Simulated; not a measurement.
# La on the Ni(111) surface

La atoms on one face of a Ni(111) slab of four planes, one for every nine atoms of the outermost plane. The atoms were relaxed with PBE. Deeper planes are drawn paler.

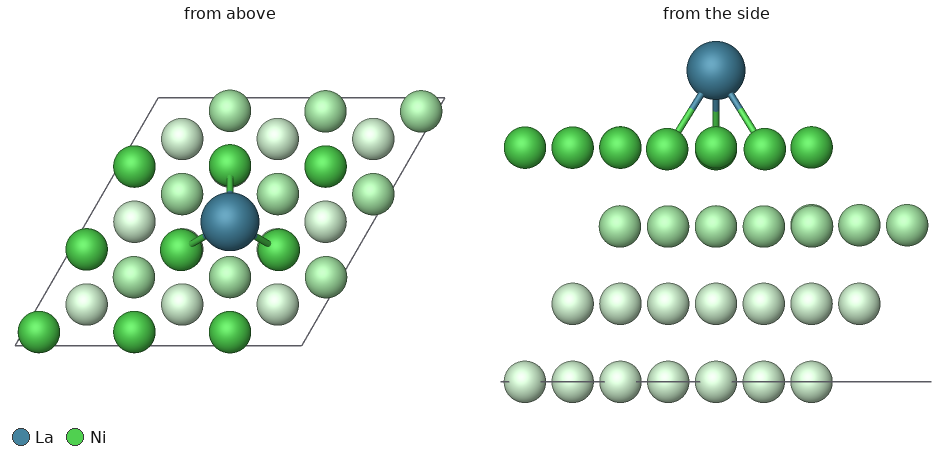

Each La sits in a hollow between three atoms, 2.02 Å above the outermost plane of Ni, with La–Ni distances of 2.52 Å. No atom of the second plane lies below it, which makes it the fcc hollow. Whether another site would be lower in energy isn't told by this run.

Cost of the run (relaxation of atoms, PBE, spin-polarised, LaNi36, 37 atoms, k-mesh 4×4×1, cutoff 420 eV): 77 min of wall time on 4 threads of Arm Neoverse V1, shared host.
